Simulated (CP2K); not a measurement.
# SiNH4F (SMILES N[SiH2]F): PBE/DZVP-MOLOPT-SR-GTH (core potential)

Aim: the vertical singlet–triplet gap of SiNH4F at PBE/DZVP-MOLOPT-SR-GTH (core potential), from 2 runs. 

The results are computed with CP2K 2026.2.

1 further run of the same task is left out (set aside as unsound or not needed). Runs told in other sessions of the task aren't counted.

**1. The structure to begin with**

SiNH4F: 7 atoms, total charge 0, spin state singlet. SMILES: `N[SiH2]F`. Geometry: relaxed at PBE0-D4/def2-TZVP. This is one conformer, not always the lowest.

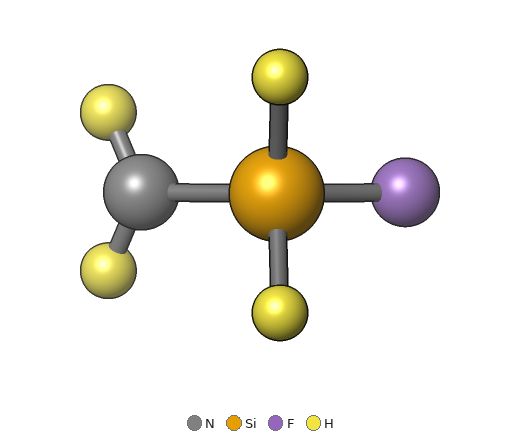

The structure, seen from a chosen angle (nitrogen grey, silicon amber, fluorine purple, hydrogen yellow).

**2. A single-point energy at PBE/DZVP-MOLOPT-SR-GTH (core potential)**

molecule.inp

```
&GLOBAL
 PROJECT molecule
 RUN_TYPE ENERGY
 PRINT_LEVEL MEDIUM
&END GLOBAL

&FORCE_EVAL
 METHOD QUICKSTEP
 &DFT
  BASIS_SET_FILE_NAME BASIS_MOLOPT
  POTENTIAL_FILE_NAME GTH_POTENTIALS
  &QS
   METHOD GPW
   EPS_DEFAULT 1.0E-10
  &END QS
  &MGRID
   CUTOFF 400
   REL_CUTOFF 50
   NGRIDS 4
  &END MGRID
  &POISSON
   PERIODIC NONE
   POISSON_SOLVER MULTIPOLE
  &END POISSON
  &SCF
   SCF_GUESS ATOMIC
   EPS_SCF 1.0E-06
   MAX_SCF 50
   &OT
    MINIMIZER DIIS
    PRECONDITIONER FULL_SINGLE_INVERSE
   &END OT
   &OUTER_SCF
    EPS_SCF 1.0E-06
    MAX_SCF 5
   &END OUTER_SCF
  &END SCF
  &XC
   &XC_FUNCTIONAL PBE
   &END XC_FUNCTIONAL
  &END XC
  &PRINT
   &MOMENTS
    PERIODIC F
    REFERENCE COM
    MAX_MOMENT 1
   &END MOMENTS
   &MO_CUBES
    NLUMO 5
    NHOMO -1
    WRITE_CUBE F
   &END MO_CUBES
   &HIRSHFELD OFF
   &END HIRSHFELD
  &END PRINT
 &END DFT
 &SUBSYS
  &CELL
   ABC 10.5 9.3 10.2
   PERIODIC NONE
  &END CELL
  &COORD
   N     -0.761500     0.339000    -0.625200
   Si     0.531100    -0.115700     0.373400
   F      0.515100    -1.653900     0.829800
   H     -0.786600     0.105100    -1.603600
   H     -1.682200     0.513500    -0.258400
   H      0.455900     0.676200     1.620700
   H      1.789400     0.068000    -0.382300
  &END COORD
  &TOPOLOGY
   &CENTER_COORDINATES
   &END CENTER_COORDINATES
  &END TOPOLOGY
  &KIND N
   BASIS_SET DZVP-MOLOPT-SR-GTH-q5
   POTENTIAL GTH-PBE-q5
  &END KIND
  &KIND Si
   BASIS_SET DZVP-MOLOPT-SR-GTH-q4
   POTENTIAL GTH-PBE-q4
  &END KIND
  &KIND F
   BASIS_SET DZVP-MOLOPT-SR-GTH-q7
   POTENTIAL GTH-PBE-q7
  &END KIND
  &KIND H
   BASIS_SET DZVP-MOLOPT-SR-GTH-q1
   POTENTIAL GTH-PBE-q1
  &END KIND
 &END SUBSYS
&END FORCE_EVAL
```

The run is started by

```bash
OMP_NUM_THREADS=1 cp2k.psmp -i molecule.inp > molecule.out 2>&1
```

The program printed, cut to the lines that bear on the results:

```text
CP2K| version string:                                       CP2K version 2026.2
[...]
 GLOBAL| Method name                                                        CP2K
[...]
 GLOBAL| Run type                                                         ENERGY
[...]
 DFT| Spin restricted Kohn-Sham (RKS) calculation                            RKS
 DFT| Multiplicity                                                             1
[...]
 DFT| Charge                                                                   0
[...]
 FUNCTIONAL| PBE:
 QS| Method:                                                                 GPW
[...]
 QS| Density cutoff [a.u.]:                                                200.0
[...]
 QS| Relative density cutoff [a.u.]:                                        25.0
[...]
                             - Atoms:                                          7
[...]
                             - Spherical basis functions:                     59
[...]
 Number of electrons:                                                         20
[...]
     1 OT DIIS     0.80E-01    2.0     0.16435383       -38.8029272757 -3.88E+01
[...]
    32 OT DIIS     0.80E-01    2.2     0.00000078       -40.5636798930 -1.17E-10
  *** SCF run converged in    32 steps ***
[...]
  Overlap energy of the core charge distribution:               0.00000025932969
  Self energy of the core charge distribution:               -105.06293982572683
  Core Hamiltonian energy:                                     29.91400596760383
  Hartree energy:                                              44.50041079035235
  Exchange-correlation energy:                                 -9.91515708458811
  Total energy:                                               -40.56367989302908
[...]
                     Mulliken Population Analysis
 #  Atom  Element  Kind  Atomic population                           Net charge
       1     N        1          5.247135                             -0.247135
       2     Si       2          3.744044                              0.255956
       3     F        3          7.338197                             -0.338197
       4     H        4          0.888222                              0.111778
       5     H        4          0.888125                              0.111875
       6     H        4          0.947122                              0.052878
       7     H        4          0.947156                              0.052844
 # Total charge                             20.000000                  0.000000
[...]
  Dipole moment [Debye]
    X= -0.1142419E+01 Y=  0.1035033E+01 Z= -0.1078723E+01  Total=      1.8815041
[...]
 HOMO - LUMO gap [eV] :    7.185650
 ENERGY| Total FORCE_EVAL ( QS ) energy [hartree]            -40.563679893029082
[...]
```

Run time: 74 s. Hardware: 1 thread of AMD EPYC 7B13 (Zen 3), shared host; peak memory 0.82 GiB.

**3. The triplet, same level**

molecule.inp

```
&FORCE_EVAL
    METHOD QUICKSTEP
    &DFT
        BASIS_SET_FILE_NAME BASIS_MOLOPT
        POTENTIAL_FILE_NAME GTH_POTENTIALS
        MULTIPLICITY 3
        LSD T
        &QS
            METHOD GPW
            EPS_DEFAULT 1.0E-10
        &END QS
        &MGRID
            CUTOFF 400
            REL_CUTOFF 50
            NGRIDS 4
        &END MGRID
        &POISSON
            PERIODIC NONE
            POISSON_SOLVER MULTIPOLE
        &END POISSON
        &SCF
            SCF_GUESS ATOMIC
            EPS_SCF 1.0E-05
            MAX_SCF 40
            &OT
                MINIMIZER DIIS
                PRECONDITIONER FULL_ALL
            &END OT
            &OUTER_SCF
                EPS_SCF 1.0E-05
                MAX_SCF 2
            &END OUTER_SCF
        &END SCF
        &XC
            &XC_FUNCTIONAL PBE
            &END XC_FUNCTIONAL
        &END XC
        &PRINT
            &MOMENTS
                PERIODIC F
                REFERENCE COM
                MAX_MOMENT 1
            &END MOMENTS
            &MO_CUBES
                NLUMO 2
                NHOMO -1
                WRITE_CUBE F
            &END MO_CUBES
            &HIRSHFELD OFF
            &END HIRSHFELD
        &END PRINT
    &END DFT
    &SUBSYS
        &CELL
            ABC 10.5 9.3 10.2
            PERIODIC NONE
        &END CELL
        &COORD
            N     -0.761500     0.339000    -0.625200
            Si     0.531100    -0.115700     0.373400
            F      0.515100    -1.653900     0.829800
            H     -0.786600     0.105100    -1.603600
            H     -1.682200     0.513500    -0.258400
            H      0.455900     0.676200     1.620700
            H      1.789400     0.068000    -0.382300
        &END COORD
        &TOPOLOGY
            &CENTER_COORDINATES
            &END CENTER_COORDINATES
        &END TOPOLOGY
        &KIND N
            BASIS_SET DZVP-MOLOPT-SR-GTH-q5
            POTENTIAL GTH-PBE-q5
        &END KIND
        &KIND Si
            BASIS_SET DZVP-MOLOPT-SR-GTH-q4
            POTENTIAL GTH-PBE-q4
        &END KIND
        &KIND F
            BASIS_SET DZVP-MOLOPT-SR-GTH-q7
            POTENTIAL GTH-PBE-q7
        &END KIND
        &KIND H
            BASIS_SET DZVP-MOLOPT-SR-GTH-q1
            POTENTIAL GTH-PBE-q1
        &END KIND
    &END SUBSYS
&END FORCE_EVAL

&GLOBAL
    PROJECT_NAME molecule
    RUN_TYPE ENERGY
    PRINT_LEVEL MEDIUM
&END GLOBAL
```

The run is started by

```bash
OMP_NUM_THREADS=1 cp2k.psmp -i molecule.inp -o molecule.out
```

The program printed, cut to the lines that bear on the results:

```text
CP2K| version string:                                       CP2K version 2026.2
[...]
 GLOBAL| Method name                                                        CP2K
[...]
 GLOBAL| Run type                                                         ENERGY
[...]
 DFT| Spin unrestricted (spin-polarized) Kohn-Sham calculation               UKS
 DFT| Multiplicity                                                             3
[...]
 DFT| Charge                                                                   0
[...]
 FUNCTIONAL| PBE:
 QS| Method:                                                                 GPW
[...]
 QS| Density cutoff [a.u.]:                                                200.0
[...]
 QS| Relative density cutoff [a.u.]:                                        25.0
[...]
                             - Atoms:                                          7
[...]
                             - Spherical basis functions:                     59
[...]
 Number of electrons:                                                         11
[...]
     1 OT DIIS     0.15E+00    3.5     0.08121712       -39.1020499985 -3.91E+01
[...]
    38 OT DIIS     0.15E+00    4.0     0.00000921       -40.2918228207 -7.82E-08
  *** SCF run converged in    38 steps ***
[...]
  Overlap energy of the core charge distribution:               0.00000025932969
  Self energy of the core charge distribution:               -105.06293982572683
  Core Hamiltonian energy:                                     30.02786878437365
  Hartree energy:                                              44.59132753005509
  Exchange-correlation energy:                                 -9.84807956872178
  Total energy:                                               -40.29182282069019
[...]
  Dipole moment [Debye]
    X= -0.3098857E+01 Y=  0.1086664E+01 Z= -0.2279224E+01  Total=      3.9973260
[...]
 HOMO - LUMO gap [eV] :    0.021507
 ENERGY| Total FORCE_EVAL ( QS ) energy [hartree]            -40.291822820690186
[...]
```

It took 2.6 min on 1 thread of AMD EPYC 7B13 (Zen 3), shared host; peak memory 1 GiB.

**4. Results**

Level: PBE/DZVP-MOLOPT-SR-GTH (core potential).

| quantity | value |
| --- | --- |
| singlet: total energy | -40.56368 Eh |
| singlet: dipole moment | 1.88 D |
| singlet: HOMO energy | -6.70 eV |
| singlet: LUMO energy | 0.48 eV |
| singlet: HOMO–LUMO gap | 7.19 eV |
| triplet: total energy | -40.29182 Eh |
| triplet: dipole moment | 4.00 D |
| triplet: HOMO energy (highest over α and β) | -0.23 eV |
| triplet: ⟨S²⟩ | 2.004 |
| vertical energy of the triplet above the singlet | 7.398 eV |

At this shape the triplet lies 7.40 eV (714 kJ/mol) above the singlet.
